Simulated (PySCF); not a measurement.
## Electronic structure of C₅H₅F₃O (SMILES FC(F)(F)[C@H]1C=COC1) in real space

Input file:

```
{"job": {"kind": "nmr", "xc": "PBE0", "basis": "pcSseg-1"}, "charge": 0, "multiplicity": 1}
F      0.843873     1.223582    -1.487099
C      1.409411     0.672925    -0.406467
F      2.428556    -0.082218    -0.854655
F      1.958242     1.672455     0.296834
C      0.427856    -0.141740     0.428059
C     -0.760367     0.689576     0.843033
C     -1.850199     0.162090     0.300289
O     -1.645860    -0.955420    -0.431711
C     -0.252324    -1.249474    -0.405793
H      0.996289    -0.532664     1.277646
H     -0.681219     1.567161     1.449527
H     -2.873189     0.483963     0.364772
H     -0.116704    -2.238557     0.039542
H      0.114957    -1.272149    -1.436145
```

Run with:

```sh
OMP_NUM_THREADS=1 python probes_run.py task.json out
```

Geometry: GFN2-xTB.

The calculation used PBE0/pcSseg-1, SCF density, gas phase, non-relativistic in PySCF.

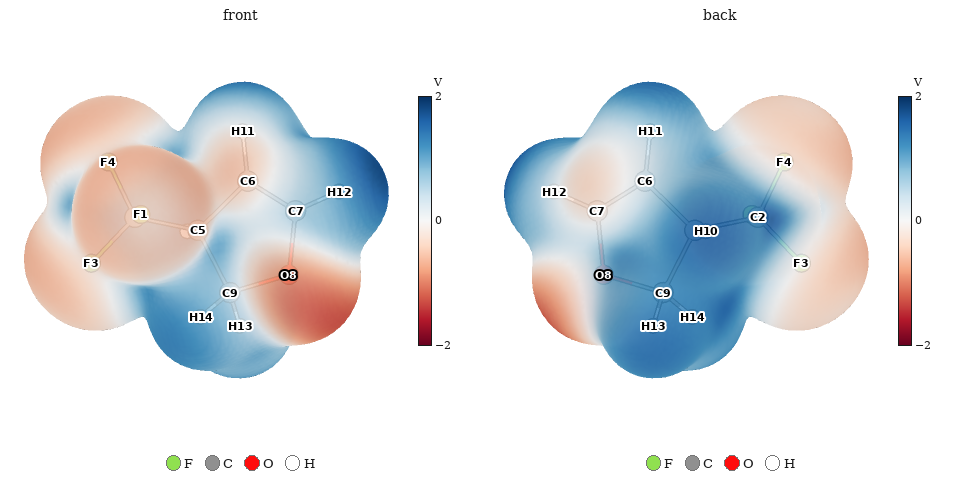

Figure 1. The electrostatic potential painted on the density surface at 0.004 e/bohr³, seen from the front and from behind; red is negative and blue positive.

> Which sites attract a positive test charge, and which a negative one?

A positive charge is drawn to the negative regions and a negative charge to the positive ones. The most negative region (about −1.3 V) lies over O8, the most positive (about +1.7 V) over H12. O8 is a likely acceptor of a hydrogen bond.

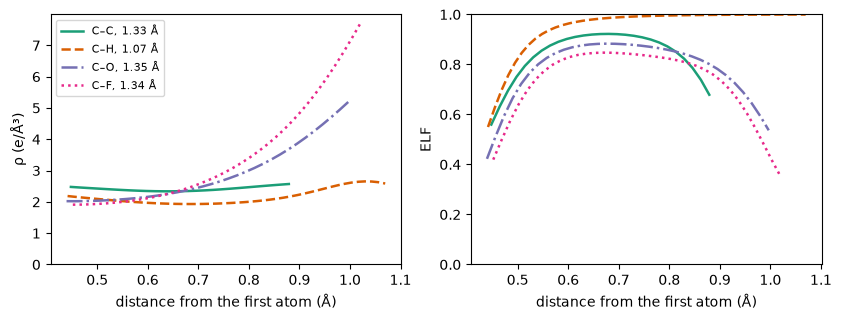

Figure 2. Electron density and electron localisation function along straight lines between neighbouring atoms. The curves leave out the atomic cores.

> What can be read from the curves?

C–C (1.33 Å): ρ is about 2.3 e/Å³ halfway; the ELF peaks at about 0.90 between the atoms: a multiple bond.
C–H (1.07 Å): ρ is about 2 e/Å³ halfway; the ELF climbs to about 1 towards the hydrogen, as it does in any bond to H: an ordinary covalent bond to hydrogen.
C–O (1.35 Å): the density is about 2.4 e/Å³ at the midpoint, with its minimum of 2 e/Å³ about 0.5 Å from C; the ELF peaks at about 0.90 between the atoms: a shared but strongly polarised pair.
C–F (1.34 Å): ρ is about 2.4 e/Å³ halfway; the ELF peaks at about 0.85 between the atoms; a shared but strongly polarised pair.

Cost: the PBE0/pcSseg-1 NMR shielding run behind this (14 atoms in its input) needed 53 s (wall time) on one thread (processor not recorded).
